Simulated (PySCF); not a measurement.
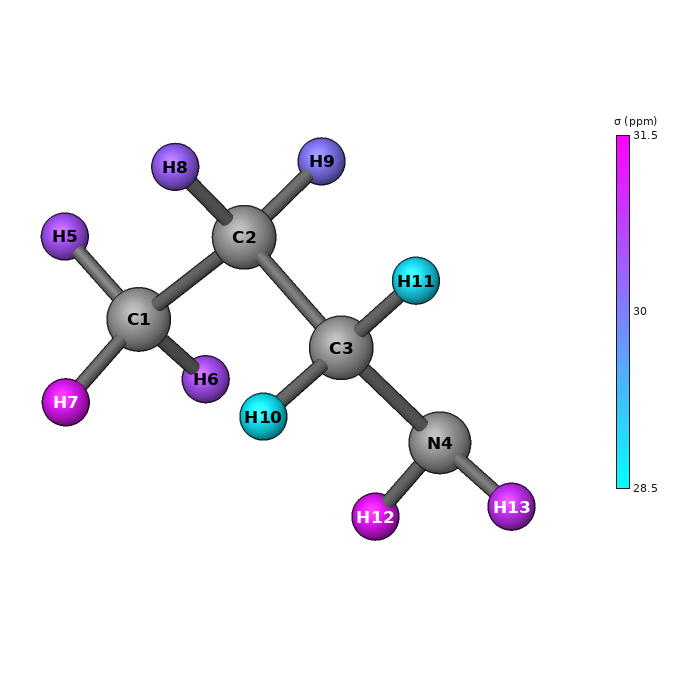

Atoms are coloured by their isotropic NMR shieldings (H only, the others grey). Geometry: a distorted geometry made from a computed GFN2-xTB structure, not a minimum. Method: GIAO PBE0/pcSseg-1 NMR shielding, non-relativistic, gas phase (PySCF 2.14.0).

Q: Which H atom is the most shielded (lowest chemical shift)?

A: H12 (31.25 ppm).

Q: Which H atom is the least shielded (highest chemical shift)?

A: H10 (28.71 ppm).

Q: How wide is the range of H shifts?

A: 2.54 ppm.

Give the isotropic NMR shieldings of the H atoms atom by atom.

```tsv
atom	σ (ppm)
H5	30.52
H6	30.55
H7	31.22
H8	30.34
H9	30.07
H10	28.71
H11	28.82
H12	31.25
H13	30.92
```

Timing: the PBE0/pcSseg-1 NMR shielding run behind this (13 atoms in its input) took 7.6 s of wall time on one thread (processor not recorded).
